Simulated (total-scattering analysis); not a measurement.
# Pair distribution function of amorphous As₂Se₃

Amorphous As₂Se₃ at 300 K, in a periodic box of 70 atoms; ab initio molecular dynamics, DFT, PBE-D3(BJ), Gaussian and plane waves, DZVP-MOLOPT-SR basis, GTH potentials, 280 Ry, CSVR thermostat, no spin, fixed volume, run in CP2K. The density is 4.20 g/cm³. All curves are averages over 2.0 ps. That is long enough for bond lengths and angles, too short for slow changes of the network. How it was made: a classical melt of B2O3 with the elements renamed and the cell rescaled, then run at 920 K with a minimal basis and set to 300 K at once. A quench of picoseconds leaves more of the melt's disorder than a real glass has.

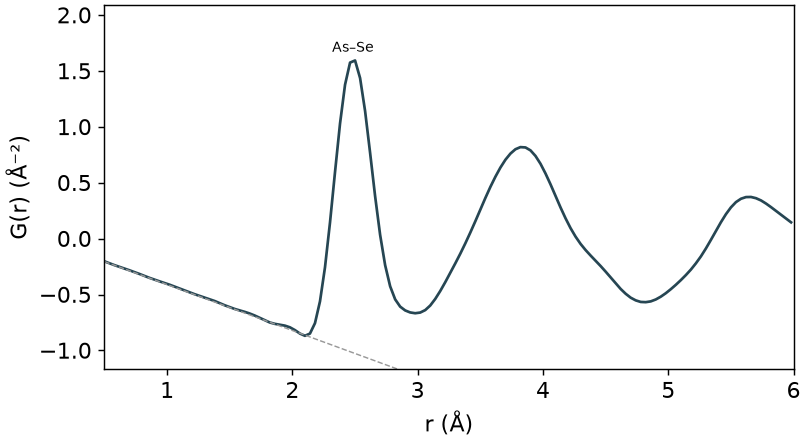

Here the peak at 2.48 Å comes mainly from As–Se pairs. Each As has 2.4 Se neighbours up to 2.96 Å, the first minimum of that pair's own function. The dashed line is −4πρ₀r, with 0.0327 atoms per Å³; G(r) runs along it at small r, where there are no pairs. The curve includes the broadening of a measurement up to Q = 20 Å⁻¹ with a Lorch window. It is the one for X-rays.

Values given without a source come from calculations.

Cost of the run (CP2K, dynamics, PBE-D3(BJ), As2Se3, 70 atoms, basis DZVP): 1.5 h of wall time on 4 MPI ranks of Arm Neoverse V2, shared host.
